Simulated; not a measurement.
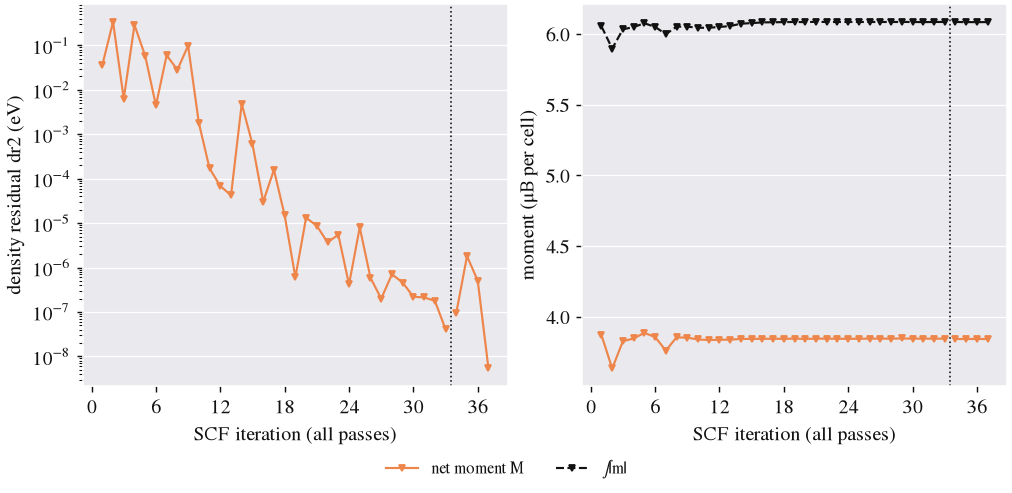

The plot shows the SCF iterations of a calculation: density residual dr2, magnetic moments. The dotted line parts a first SCF on fewer bands from the closing SCF on all bands, which starts from the first one's density. The run starts from the density of an earlier run. dr2 is the charge part; the magnetisation has a residual of its own.

PrVAsO (P4/nmm, 8 atoms in the cell); DFT, PAW plane waves, PBE; cutoff 420 eV, 6×6×3 k-mesh, Fermi–Dirac smearing of 0.0912 eV, collinear spins.

### How did this run end?

The run converged; it took 37 iterations in all. There are 2 passes, of 33 and 4 iterations. In pass 1 (steps counted along the axis), the residual falls unevenly and jumps up by a factor of two or more 9 times on the way down, most sharply at step 14 (by a factor of about 100). The program keeps the magnetisation out of the quasi-Newton mixer until iteration 6 and then restarts the mixer with it. The state reached needn't be the lowest one.

### Read the residual at the first and at the last step drawn.

It starts near 0.04 and ends near 5 × 10⁻⁹ eV.

### What happens to the magnetisation?

The net moment goes from 3.9 to 3.8 μB per cell. ∫|m| ends at 6.1 μB.

Run time: the run behind this (8 atoms in its input) took 4.1 min of wall time on one thread of Intel Xeon 6975P-C (Granite Rapids), with a peak memory of 1.2 GiB. Command: `dft run input.yaml --threads 1 --pin off --max-ram 2560MiB --backend cpu --events-out ev --progress --plain --runs-dir out`. The host was shared, and the program was a development build.
